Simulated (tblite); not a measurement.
## Geometry relaxation of C6H9OPS (part 1 of 2)

System: C6H9OPS, SMILES C#CP1(=S)CCOCC1.
Method: GFN2-xTB geometry optimisation, gas phase (tblite 0.8.0).

It belongs to a series of runs on one base structure; here: phosphine turned into its sulfide.

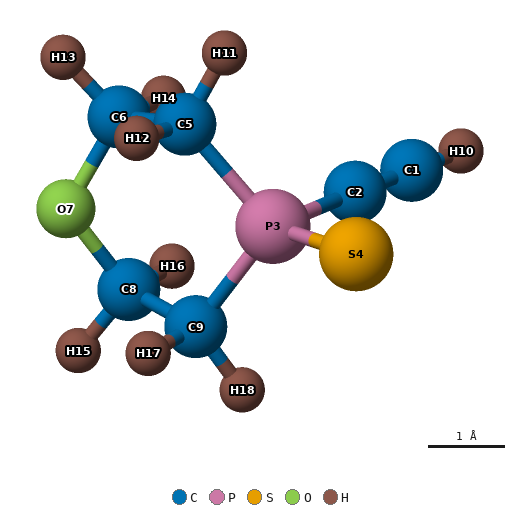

**Figure 1.** The structure as given in the input (ball-and-stick view, seen at a tilt; atoms are numbered from 1 in the order of the input). Bond lengths as drawn: C–C 1.21 to 1.53 Å, C–H 1.05 to 1.10 Å, C–O 1.42 to 1.43 Å, C–P 1.79 to 1.82 Å and P–S 1.92 Å.

Input file:
```
{"job": {"kind": "relax", "xc": "GFN2-xTB", "basis": "xTB"}, "charge": 0, "multiplicity": 1}
C      2.842100    -0.364000    -1.003200
C      1.957300    -0.297800    -0.187200
P      0.653300    -0.217500     1.078600
S      1.474000    -0.515900     2.791200
C     -0.154300     1.364800     0.820100
C     -0.846900     1.407000    -0.539300
O     -1.804800     0.360800    -0.636800
C     -1.218300    -0.934900    -0.769200
C     -0.595900    -1.383800     0.536600
H      3.614700    -0.417700    -1.716800
H      0.568700     2.180900     0.893400
H     -0.904500     1.497300     1.604600
H     -1.383900     2.356900    -0.633700
H     -0.125400     1.336800    -1.368300
H     -2.031700    -1.622000    -1.044100
H     -0.503000    -0.935800    -1.582900
H     -1.376300    -1.420600     1.311100
H     -0.173600    -2.388300     0.434400
```

The first line tells a small driver script what to run in tblite; the rest is the geometry in Å.

Run on 1 CPU thread, shared host.

Command:
```bash
OMP_NUM_THREADS=1 python <driver script> task.json out
```

Log:
```
step      E/eV     max force
  0    -740.51825    2.210
  1    -740.61248    0.811
  2    -740.64316    1.026
  3    -740.64452    1.734
  4    -740.66667    0.370
  5    -740.67595    0.362
  6    -740.68266    0.348
  7    -740.68466    0.135
  8    -740.68603    0.089
  9    -740.68715    0.146
 10    -740.68792    0.112
 11    -740.68830    0.045
 12    -740.68850    0.033
 13    -740.68865    0.048
 14    -740.68878    0.032
 15    -740.68888    0.025
 16    -740.68895    0.020
 17    -740.68898    0.018
 18    -740.68900    0.013
 19    -740.68902    0.009
```

Trajectory as extended XYZ (Å, eV, eV/Å), 20 frames, from step=0 to step=19:
```
18
Properties=species:S:1:pos:R:3:forces:R:3 step=0 energy=-740.51825
C     2.8421   -0.3640   -1.0032   -0.2780   0.0240   0.2710
C     1.9573   -0.2978   -0.1872   -0.7730   0.1220  -0.0530
P     0.6533   -0.2175    1.0786    2.1840  -0.2530  -0.2290
S     1.4740   -0.5159    2.7912   -0.0260  -0.0700   0.6070
C    -0.1543    1.3648    0.8201   -0.2150   0.8690  -0.3380
C    -0.8469    1.4070   -0.5393   -0.3460  -0.3940  -0.0540
O    -1.8048    0.3608   -0.6368    0.2180  -0.0790  -0.3650
C    -1.2183   -0.9349   -0.7692   -0.8350   0.5340   0.0190
C    -0.5959   -1.3838    0.5366   -0.5700  -0.7780  -0.0990
H     3.6147   -0.4177   -1.7168    0.0080  -0.0120   0.0960
H     0.5687    2.1809    0.8934    0.0980  -0.0160   0.1090
H    -0.9045    1.4973    1.6046    0.0140  -0.0460   0.1140
H    -1.3839    2.3569   -0.6337   -0.1550  -0.1890  -0.0730
H    -0.1254    1.3368   -1.3683    0.0380  -0.0500   0.1200
H    -2.0317   -1.6220   -1.0441   -0.0090   0.2530   0.0600
H    -0.5030   -0.9358   -1.5829    0.4340   0.0520  -0.2640
H    -1.3763   -1.4206    1.3111    0.1350   0.0120   0.0050
H    -0.1736   -2.3883    0.4344    0.0770   0.0220   0.0740
18
Properties=species:S:1:pos:R:3:forces:R:3 step=1 energy=-740.61248
C     2.8382   -0.3636   -0.9993   -0.2560   0.0220   0.2560
C     1.9462   -0.2961   -0.1880   -0.1830   0.0670  -0.4590
P     0.6845   -0.2212    1.0753    0.7820  -0.0900  -0.1970
S     1.4737   -0.5169    2.7999    0.0920  -0.0850   0.6390
C    -0.1574    1.3772    0.8153   -0.0080   0.1350  -0.1240
C    -0.8519    1.4014   -0.5400   -0.1440  -0.1240  -0.0890
O    -1.8017    0.3597   -0.6420   -0.0990   0.0430  -0.2820
C    -1.2302   -0.9272   -0.7690   -0.1140   0.2250  -0.1490
C    -0.6041   -1.3949    0.5352   -0.0810  -0.0780  -0.0710
H     3.6148   -0.4179   -1.7154   -0.1320   0.0000   0.2020
H     0.5701    2.1806    0.8950    0.1430   0.1630   0.0640
H    -0.9043    1.4967    1.6063    0.0610  -0.0500   0.0720
H    -1.3861    2.3543   -0.6348   -0.1740  -0.2130  -0.1000
H    -0.1249    1.3361   -1.3666    0.0210  -0.0580   0.1130
H    -2.0319   -1.6183   -1.0432   -0.1750   0.1790  -0.0140
H    -0.4968   -0.9351   -1.5867    0.1440   0.0450   0.0170
H    -1.3744   -1.4204    1.3111    0.0530  -0.0070   0.1170
H    -0.1726   -2.3880    0.4354    0.0710  -0.1740   0.0050
18
Properties=species:S:1:pos:R:3:forces:R:3 step=2 energy=-740.64316
C     2.8317   -0.3631   -0.9929    0.7730  -0.0560  -0.6720
C     1.9398   -0.2942   -0.1982   -0.7760   0.1000   0.2020
P     0.7084   -0.2239    1.0703    0.0160  -0.0300   0.2190
S     1.4756   -0.5189    2.8157    0.0270  -0.0360   0.2860
C    -0.1582    1.3829    0.8115    0.1520  -0.1460   0.0180
C    -0.8561    1.3974   -0.5421   -0.0190   0.0200  -0.0420
O    -1.8032    0.3604   -0.6493   -0.1860   0.0780  -0.2220
C    -1.2353   -0.9206   -0.7722    0.1070  -0.0330  -0.1020
C    -0.6076   -1.3991    0.5333    0.1800   0.1480  -0.0440
H     3.6120   -0.4179   -1.7107   -0.2330   0.0100   0.2730
H     0.5736    2.1841    0.8967    0.0630   0.1480   0.0120
H    -0.9030    1.4954    1.6082    0.1200  -0.0680   0.0170
H    -1.3904    2.3490   -0.6372   -0.1840  -0.1660  -0.1120
H    -0.1243    1.3347   -1.3637    0.0250  -0.0600   0.0650
H    -2.0357   -1.6136   -1.0433   -0.1780   0.1680  -0.0480
H    -0.4923   -0.9339   -1.5872    0.0390   0.0480   0.0740
H    -1.3728   -1.4205    1.3137    0.0740   0.0030   0.1070
H    -0.1708   -2.3917    0.4357    0.0020  -0.1280  -0.0310
18
Properties=species:S:1:pos:R:3:forces:R:3 step=3 energy=-740.64452
C     2.8389   -0.3636   -0.9985   -1.1930   0.0920   1.0770
C     1.9226   -0.2913   -0.2026    1.1020  -0.0550  -1.3380
P     0.7272   -0.2265    1.0699   -0.6370   0.0280   0.6070
S     1.4774   -0.5211    2.8322   -0.0200   0.0010   0.0060
C    -0.1566    1.3852    0.8089    0.2160  -0.2500   0.1220
C    -0.8597    1.3947   -0.5444    0.0700   0.0730   0.0280
O    -1.8071    0.3621   -0.6584   -0.1380   0.0530  -0.1550
C    -1.2377   -0.9161   -0.7761    0.1650  -0.1710  -0.0070
C    -0.6077   -1.4001    0.5312    0.2720   0.2040   0.0270
H     3.6062   -0.4178   -1.7029    0.2570  -0.0220  -0.2000
H     0.5771    2.1890    0.8982   -0.0350   0.0760  -0.0360
H    -0.9001    1.4934    1.6099    0.1670  -0.0790  -0.0300
H    -1.3965    2.3425   -0.6408   -0.1780  -0.0900  -0.1070
H    -0.1235    1.3326   -1.3606    0.0310  -0.0560   0.0110
H    -2.0413   -1.6074   -1.0441   -0.1320   0.1510  -0.0630
H    -0.4882   -0.9323   -1.5864   -0.0130   0.0480   0.0700
H    -1.3704   -1.4206    1.3173    0.1320   0.0150   0.0400
H    -0.1694   -2.3965    0.4355   -0.0660  -0.0170  -0.0520
18
Properties=species:S:1:pos:R:3:forces:R:3 step=4 energy=-740.66667
C     2.8355   -0.3633   -0.9954   -0.1540   0.0120   0.1560
C     1.9263   -0.2913   -0.2093   -0.0110   0.0260  -0.3110
P     0.7210   -0.2263    1.0764   -0.2910   0.0170   0.2280
S     1.4770   -0.5209    2.8316    0.0010  -0.0150   0.1110
C    -0.1543    1.3827    0.8101    0.1390  -0.1520   0.0730
C    -0.8589    1.3955   -0.5441    0.0380   0.0070   0.0270
O    -1.8086    0.3627   -0.6599   -0.0400   0.0100  -0.1390
C    -1.2361   -0.9181   -0.7761    0.0840  -0.0550   0.0040
C    -0.6048   -1.3981    0.5314    0.1560   0.1170   0.0450
H     3.6074   -0.4179   -1.7036    0.0950  -0.0110  -0.0520
H     0.5767    2.1897    0.8979   -0.0270   0.0530  -0.0280
H    -0.8984    1.4926    1.6096    0.1460  -0.0690  -0.0100
H    -1.3983    2.3416   -0.6418   -0.1560  -0.0820  -0.0900
H    -0.1232    1.3321   -1.3605    0.0290  -0.0480   0.0160
H    -2.0426   -1.6059   -1.0448   -0.1090   0.1330  -0.0490
H    -0.4883   -0.9318   -1.5858    0.0110   0.0390   0.0430
H    -1.3691   -1.4204    1.3177    0.1410   0.0120   0.0170
H    -0.1701   -2.3965    0.4350   -0.0510   0.0020  -0.0430
18
Properties=species:S:1:pos:R:3:forces:R:3 step=5 energy=-740.67595
C     2.8343   -0.3631   -0.9937    0.1700  -0.0130  -0.1330
C     1.9214   -0.2899   -0.2174   -0.3510   0.0440   0.0790
P     0.7196   -0.2268    1.0827   -0.1080   0.0080   0.0560
S     1.4772   -0.5217    2.8377   -0.0160  -0.0090   0.0720
C    -0.1505    1.3801    0.8111    0.0570  -0.0640   0.0300
C    -0.8591    1.3950   -0.5440    0.0270  -0.0190   0.0280
O    -1.8105    0.3634   -0.6655    0.0540  -0.0190  -0.0830
C    -1.2352   -0.9183   -0.7768    0.0330  -0.0030   0.0290
C    -0.6013   -1.3961    0.5318    0.0570   0.0480   0.0360
H     3.6081   -0.4181   -1.7028    0.0370  -0.0060  -0.0060
H     0.5769    2.1921    0.8976   -0.0380   0.0090  -0.0330
H    -0.8943    1.4905    1.6097    0.1200  -0.0570   0.0150
H    -1.4034    2.3381   -0.6449   -0.1100  -0.0690  -0.0610
H    -0.1223    1.3305   -1.3594    0.0260  -0.0350   0.0120
H    -2.0464   -1.6011   -1.0461   -0.0610   0.1060  -0.0340
H    -0.4868   -0.9305   -1.5848    0.0150   0.0240   0.0230
H    -1.3653   -1.4201    1.3190    0.1300   0.0120   0.0080
H    -0.1710   -2.3976    0.4340   -0.0440   0.0430  -0.0380
18
Properties=species:S:1:pos:R:3:forces:R:3 step=6 energy=-740.68266
C     2.8336   -0.3630   -0.9920    0.1620  -0.0120  -0.1370
C     1.9104   -0.2875   -0.2273   -0.3030   0.0270   0.1680
P     0.7194   -0.2275    1.0902    0.0300   0.0020  -0.0780
S     1.4772   -0.5229    2.8473   -0.0430   0.0020  -0.0120
C    -0.1459    1.3773    0.8120   -0.0300   0.0190  -0.0140
C    -0.8593    1.3936   -0.5436    0.0250  -0.0230   0.0140
O    -1.8115    0.3638   -0.6737    0.1210  -0.0320   0.0030
C    -1.2344   -0.9178   -0.7775    0.0030   0.0210   0.0390
C    -0.5972   -1.3938    0.5324   -0.0340  -0.0080   0.0090
H     3.6093   -0.4184   -1.7015   -0.0140   0.0000   0.0290
H     0.5768    2.1950    0.8969   -0.0440  -0.0360  -0.0410
H    -0.8875    1.4870    1.6106    0.0720  -0.0370   0.0530
H    -1.4114    2.3323   -0.6494   -0.0430  -0.0540  -0.0210
H    -0.1208    1.3279   -1.3575    0.0250  -0.0130   0.0070
H    -2.0520   -1.5935   -1.0481    0.0020   0.0650  -0.0130
H    -0.4844   -0.9285   -1.5835    0.0120  -0.0020   0.0080
H    -1.3586   -1.4196    1.3209    0.0870   0.0100   0.0210
H    -0.1725   -2.3982    0.4323   -0.0290   0.0730  -0.0350
18
Properties=species:S:1:pos:R:3:forces:R:3 step=7 energy=-740.68466
C     2.8332   -0.3630   -0.9911    0.0330  -0.0010  -0.0360
C     1.9038   -0.2862   -0.2312   -0.1170   0.0070   0.0660
P     0.7201   -0.2278    1.0922    0.0330   0.0050  -0.0870
S     1.4766   -0.5234    2.8511   -0.0530   0.0080  -0.0550
C    -0.1446    1.3765    0.8120   -0.0460   0.0250  -0.0190
C    -0.8590    1.3927   -0.5434    0.0270  -0.0110   0.0020
O    -1.8102    0.3636   -0.6771    0.0950  -0.0200   0.0370
C    -1.2340   -0.9172   -0.7773    0.0100   0.0110   0.0250
C    -0.5961   -1.3929    0.5326   -0.0410  -0.0070  -0.0040
H     3.6096   -0.4186   -1.7006   -0.0320   0.0020   0.0410
H     0.5761    2.1958    0.8960   -0.0330  -0.0370  -0.0420
H    -0.8837    1.4850    1.6119    0.0420  -0.0270   0.0670
H    -1.4153    2.3289   -0.6516   -0.0130  -0.0450  -0.0060
H    -0.1197    1.3267   -1.3566    0.0290  -0.0010   0.0040
H    -2.0542   -1.5893   -1.0491    0.0210   0.0410  -0.0050
H    -0.4831   -0.9278   -1.5827    0.0100  -0.0160   0.0070
H    -1.3546   -1.4192    1.3222    0.0480   0.0080   0.0400
H    -0.1735   -2.3974    0.4310   -0.0140   0.0590  -0.0350
18
Properties=species:S:1:pos:R:3:forces:R:3 step=8 energy=-740.68603
C     2.8324   -0.3629   -0.9903   -0.0690   0.0070   0.0440
C     1.8988   -0.2855   -0.2335    0.0390  -0.0080  -0.0390
P     0.7205   -0.2279    1.0919    0.0040   0.0100  -0.0630
S     1.4751   -0.5235    2.8523   -0.0520   0.0100  -0.0720
C    -0.1446    1.3763    0.8118   -0.0350   0.0120  -0.0100
C    -0.8582    1.3920   -0.5433    0.0220   0.0010  -0.0080
O    -1.8077    0.3632   -0.6783    0.0370  -0.0020   0.0460
C    -1.2334   -0.9169   -0.7767    0.0180  -0.0010   0.0050
C    -0.5961   -1.3924    0.5327   -0.0240   0.0040  -0.0070
H     3.6093   -0.4187   -1.6993   -0.0380   0.0030   0.0420
H     0.5751    2.1955    0.8946   -0.0130  -0.0200  -0.0370
H    -0.8805    1.4833    1.6140    0.0180  -0.0180   0.0680
H    -1.4180    2.3260   -0.6531    0.0030  -0.0310   0.0000
H    -0.1185    1.3259   -1.3560    0.0350   0.0080   0.0030
H    -2.0552   -1.5859   -1.0498    0.0230   0.0200  -0.0020
H    -0.4822   -0.9277   -1.5821    0.0140  -0.0260   0.0060
H    -1.3513   -1.4188    1.3239    0.0130   0.0070   0.0550
H    -0.1743   -2.3959    0.4295    0.0030   0.0270  -0.0320
18
Properties=species:S:1:pos:R:3:forces:R:3 step=9 energy=-740.68715
C     2.8312   -0.3627   -0.9895   -0.1070   0.0100   0.0730
C     1.8952   -0.2850   -0.2349    0.1120  -0.0130  -0.0930
P     0.7203   -0.2276    1.0902   -0.0260   0.0130  -0.0290
S     1.4727   -0.5233    2.8511   -0.0410   0.0080  -0.0630
C    -0.1453    1.3762    0.8115   -0.0130  -0.0010   0.0070
C    -0.8570    1.3916   -0.5432    0.0090   0.0060  -0.0120
O    -1.8048    0.3627   -0.6780   -0.0250   0.0120   0.0340
C    -1.2324   -0.9167   -0.7760    0.0150  -0.0050  -0.0130
C    -0.5965   -1.3917    0.5327   -0.0020   0.0080  -0.0010
H     3.6084   -0.4187   -1.6976   -0.0270   0.0020   0.0310
H     0.5739    2.1947    0.8926    0.0090   0.0030  -0.0260
H    -0.8777    1.4816    1.6171    0.0010  -0.0110   0.0540
H    -1.4198    2.3232   -0.6541    0.0110  -0.0120  -0.0010
H    -0.1167    1.3255   -1.3555    0.0380   0.0140   0.0050
H    -2.0553   -1.5831   -1.0504    0.0150  -0.0010  -0.0020
H    -0.4813   -0.9282   -1.5814    0.0220  -0.0300   0.0050
H    -1.3484   -1.4183    1.3262   -0.0110   0.0060   0.0560
H    -0.1750   -2.3939    0.4276    0.0190  -0.0100  -0.0260
18
Properties=species:S:1:pos:R:3:forces:R:3 step=10 energy=-740.68792
C     2.8298   -0.3625   -0.9889   -0.0720   0.0070   0.0460
C     1.8935   -0.2849   -0.2358    0.0820  -0.0080  -0.0760
P     0.7193   -0.2270    1.0879   -0.0370   0.0120  -0.0050
S     1.4701   -0.5229    2.8484   -0.0250   0.0040  -0.0350
C    -0.1463    1.3762    0.8115    0.0060  -0.0020   0.0180
C    -0.8558    1.3914   -0.5433   -0.0070   0.0050  -0.0080
O    -1.8028    0.3624   -0.6768   -0.0540   0.0150   0.0070
C    -1.2314   -0.9167   -0.7756    0.0020  -0.0020  -0.0180
C    -0.5971   -1.3912    0.5329    0.0080   0.0010   0.0070
H     3.6071   -0.4186   -1.6958   -0.0060   0.0000   0.0120
H     0.5730    2.1940    0.8906    0.0240   0.0200  -0.0140
H    -0.8758    1.4802    1.6204   -0.0040  -0.0050   0.0320
H    -1.4207    2.3213   -0.6547    0.0130   0.0070  -0.0050
H    -0.1148    1.3256   -1.3552    0.0310   0.0140   0.0110
H    -2.0548   -1.5813   -1.0508    0.0030  -0.0160  -0.0030
H    -0.4804   -0.9293   -1.5809    0.0260  -0.0270   0.0060
H    -1.3466   -1.4179    1.3289   -0.0150   0.0040   0.0410
H    -0.1752   -2.3924    0.4257    0.0260  -0.0290  -0.0170
```

Run time: the GFN2-xTB geometry optimisation behind this (18 atoms in its input) took 0.16 s of wall time on one thread of Intel Xeon Platinum 8488C, with a peak memory of 0.18 GiB. The machine was shared with other jobs.
